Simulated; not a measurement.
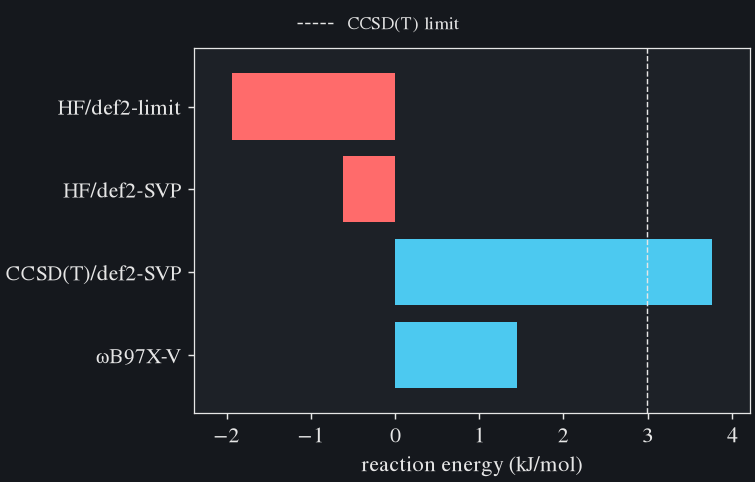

Electronic reaction energy of C₃H₉InO (CC[O][InH][CH3]) + C₂H₅FO (COCF) → C₂H₇InO (C[O][InH][CH3]) + C₃H₇FO (CCOCF) (SMILES in brackets) at several levels (functionals in def2-TZVPP unless a basis is named), isolated molecules at PBE0-D4 triple-zeta geometries, minima by their frequencies, no zero-point or thermal terms. The line is frozen-core CCSD(T) at the basis limit (MP2 extrapolated from triple and quadruple zeta, plus CCSD(T) less MP2 in a smaller set). The distance of HF/def2-SVP and CCSD(T)/def2-SVP to the limit includes basis error. Core potentials past Kr.

What do zero-point energy and temperature add?

Zero-point change −0.4 kJ/mol; at 298.15 K and 1 bar the CCSD(T) limit plus thermal terms gives an enthalpy of reaction of 3.0 and a free energy of 1.4 kJ/mol (harmonic PBE0-D4 modes, ideal gas).

Give the values.

| level | kJ/mol | less CCSD(T) limit |
| --- | --- | --- |
| HF/def2-limit | −1.9 | −4.9 |
| HF/def2-SVP | −0.6 | −3.6 |
| CCSD(T)/def2-SVP | 3.8 | 0.8 |
| ωB97X-V | 1.4 | −1.5 |
| CCSD(T) limit | 3.0 | 0.0 |

Caveats: outer-core shells are correlated without core-valence functions, which makes the correlated values less sure; spin-orbit coupling is left out, and with In it can shift these values; one conformer of each flexible molecule.
